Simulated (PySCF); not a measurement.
# C₄H₁₂F₂Si₂: what the fields show

```yaml
atoms:
  - { symbol: C, position_ang: [-2.4899, 1.1741, 1.1658] }
  - { symbol: C, position_ang: [-1.4053, 0.5203, 0.3239] }
  - { symbol: F, position_ang: [-0.2396, 1.2733, 0.4602] }
  - { symbol: C, position_ang: [-1.1051, -0.9131, 0.7244] }
  - { symbol: Si, position_ang: [0.3039, -1.6912, -0.3181] }
  - { symbol: Si, position_ang: [2.2781, -0.4916, -0.1194] }
  - { symbol: C, position_ang: [2.3392, 0.8115, -1.5308] }
  - { symbol: F, position_ang: [1.9629, 0.2226, -2.7276] }
  - { symbol: H, position_ang: [-2.2149, 1.1396, 2.2176] }
  - { symbol: H, position_ang: [-3.4302, 0.6486, 1.0269] }
  - { symbol: H, position_ang: [-2.6184, 2.2135, 0.8726] }
  - { symbol: H, position_ang: [-1.6596, 0.5794, -0.7423] }
  - { symbol: H, position_ang: [-2.0229, -1.4901, 0.6145] }
  - { symbol: H, position_ang: [-0.8436, -0.9285, 1.7839] }
  - { symbol: H, position_ang: [-0.2223, -1.7771, -1.6884] }
  - { symbol: H, position_ang: [0.4236, -3.0719, 0.1774] }
  - { symbol: H, position_ang: [2.4889, 0.2725, 1.1153] }
  - { symbol: H, position_ang: [3.4655, -1.3429, -0.2999] }
  - { symbol: H, position_ang: [1.6471, 1.6388, -1.3645] }
  - { symbol: H, position_ang: [3.3375, 1.2227, -1.6946] }
```

Geometry: GFN2-xTB.

These are results of PBE0/pcSseg-1, SCF density, gas phase, non-relativistic (PySCF), not measurements.

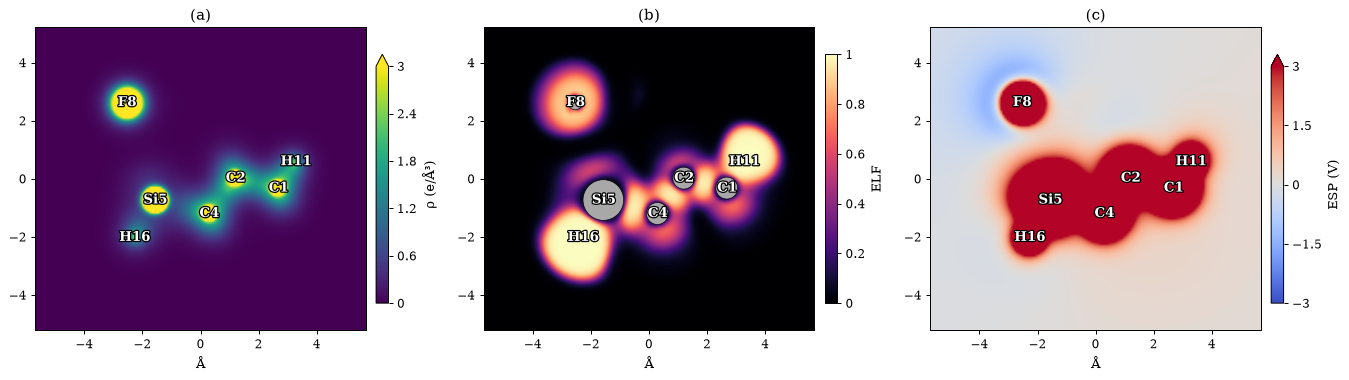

Figure 1. (a) total electron density; (b) electron localisation function; (c) molecular electrostatic potential on the plane of atoms C2, C4 and Si5. Grey discs cover the atomic cores in the ELF map.

### What does the map show?

Atoms in the plane: C, Si, F and H.
C–C (1.52 Å): ρ at the midpoint is about 1.7 e/Å³; the ELF peaks at about 0.95 between the atoms (a shared electron pair).
C–Si (1.92 Å): ρ is about 0.89 e/Å³ halfway; the ELF peaks at about 0.95 between the atoms; a shared electron pair.
C–H (1.09 Å): ρ is about 2 e/Å³ halfway; the ELF climbs to about 1 towards the hydrogen, as it does in any bond to H: an ordinary covalent bond to hydrogen.
Si–H (1.47 Å): ρ at the midpoint is about 0.78 e/Å³; the ELF climbs to about 1 towards the hydrogen.
The ELF also peaks beside F8, away from the bonds: lone-pair regions.
In this plane, outside the dense part of the molecule, the potential is most negative (−1.4 V) near F8.

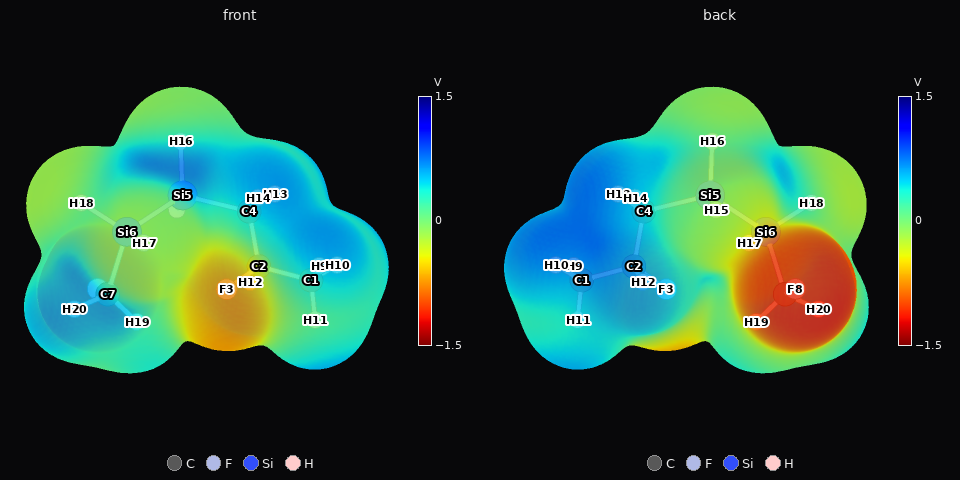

Figure 2. The electrostatic potential painted on the density surface at 0.001 e/bohr³, seen from the front and from behind; red is negative and blue positive.

### Where is the surface potential most negative and most positive?

The most negative region (about −1.1 V, or −25 kcal/mol for a unit charge) lies over F8, the most positive (about +0.8 V, or +18 kcal/mol for a unit charge) over C2, H10 and H13.

### What dipole moment does the calculation give?

Its dipole moment is 2.45 D.

Run time: the PBE0/pcSseg-1 NMR shielding run behind this (20 atoms in its input) needed 48 s of wall time on one thread of Arm Neoverse V1, with a peak memory of 1 GiB. The host was shared with other jobs, which can slow a run.
